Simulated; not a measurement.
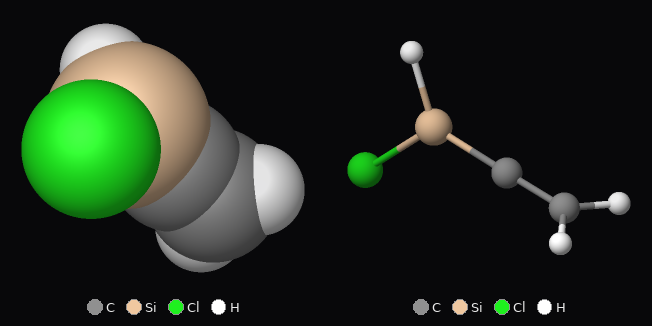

The picture comes from a calculation with the program.

Two views of one molecule.

What does the picture show?

The molecule is C₂H₃ClSi. This geometry has Cs symmetry. Coordination: 1 C trigonal planar; 1 C linear; 1 Si trigonal planar.

The PBE0-D4/def2-TZVP run behind this (7 atoms in its input) took 12 s (wall time) on 2 threads of AMD EPYC 9R45. The host was shared, so the time is rough. The program was a development build.
